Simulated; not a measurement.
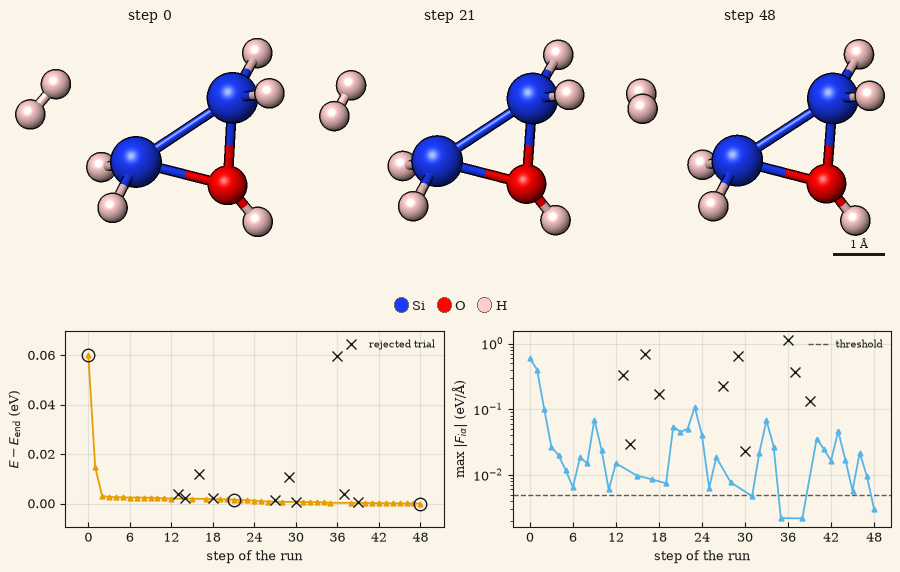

Frames of a relaxation of Si2H7O (charge +1), marked on the history of the run. The picture is a ball-and-stick view, seen at a tilt.

Level of theory: RKS PBE0-D4/def2-TZVP.

Input
```yaml
crystal:
  periodic: [false, false, false]
  atoms:
    - {symbol: Si, position_ang: [-1.021925, 0.592345, -0.246974]}
    - {symbol: O, position_ang: [-0.581902, -1.082768, -0.758434]}
    - {symbol: Si, position_ang: [0.621428, -0.726063, 0.645752]}
    - {symbol: H, position_ang: [-0.738288, 1.565208, -1.342046]}
    - {symbol: H, position_ang: [1.964745, 0.125516, 2.368991]}
    - {symbol: H, position_ang: [-2.394271, 0.617247, 0.337929]}
    - {symbol: H, position_ang: [-0.872090, -1.769414, -1.398407]}
    - {symbol: H, position_ang: [1.980147, -0.768920, 0.034515]}
    - {symbol: H, position_ang: [1.393497, 0.646483, 2.280237]}
    - {symbol: H, position_ang: [0.299355, -1.716406, 1.711680]}
basis:
  gaussian: {orbitals: def2-TZVP}
total_charge: 1
hamiltonian: {xc: pbe0, dispersion: d4}
relax: {f_tol: 0.005, max_steps: 200}
```

Run as
```bash
dft run in.yaml --threads 2 --pin off --events-out ev --progress --plain --max-ram 4352MiB
```

Question: What happens along the run?

Answer: The atom that moves furthest after the best rigid fit is H9 (0.50 Å). Largest moves by element: H 0.50 Å, O 0.04 Å, Si 0.04 Å. Among the contacts that change: O2–Si3 1.883 → 1.835 Å, Si1–O2 1.806 → 1.770 Å, Si1–Si3 2.288 → 2.254 Å, H5–H9 0.778 → 0.758 Å. The energy falls by 0.060 eV in 38 accepted moves (48 points after the start). Largest force component: 0.59 eV/Å at the start, 0.003 eV/Å at the end. The line search rejected the trial steps at points 13, 14, 16, 18, 27, 29, 30, 36 and more of the run, counted from 0. The forces were under the threshold at step 31 (counted from 0), but the run went on from there. From step 0 to 21: H9 moves most (0.20 Å), energy −0.059 eV. From step 21 to 48: H9 moves most (0.32 Å), energy −0.002 eV.

Limits of the set-up: the start holds two separate molecules, 2.3 Å apart at their closest, whose relative position is a soft coordinate.

Run time: the PBE0-D4/def2-TZVP run behind this (10 atoms in its input) took 2.1 min of wall time on 2 threads of Arm Neoverse V1. The host was shared, and the program was a development build.
